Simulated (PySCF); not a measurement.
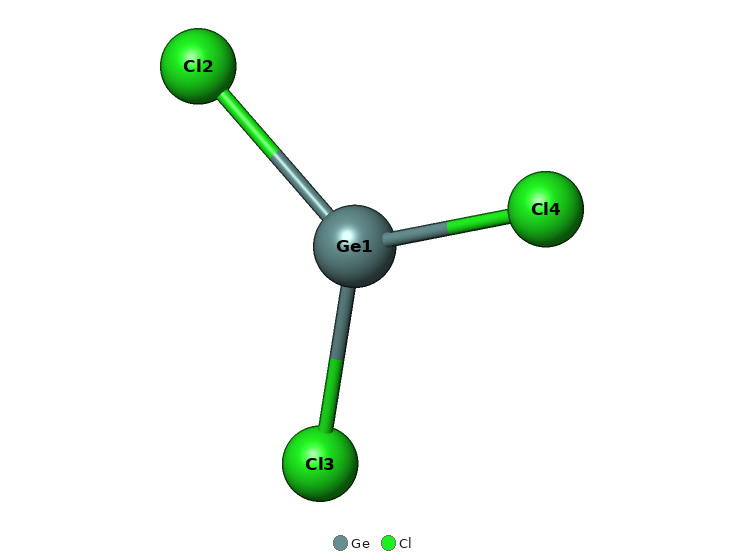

Charge +1, singlet. Harmonic vibrations computed with RKS-based PBE0, Ge def2-TZVP, Cl def2-TZVP; non-relativistic; density fitting (PySCF 2.14.0) at a stationary point of the same level.

### Minimum or transition state?

A minimum: no imaginary frequency, and the lowest mode lies at 145 cm⁻¹.

### How many vibrational modes are there, and where do they lie?

6 modes: 145, 145, 150, 436, 549, 549 cm⁻¹.

Cost: the PySCF run behind this (4 atoms in its input) took 36 s on 8 threads (processor not recorded).
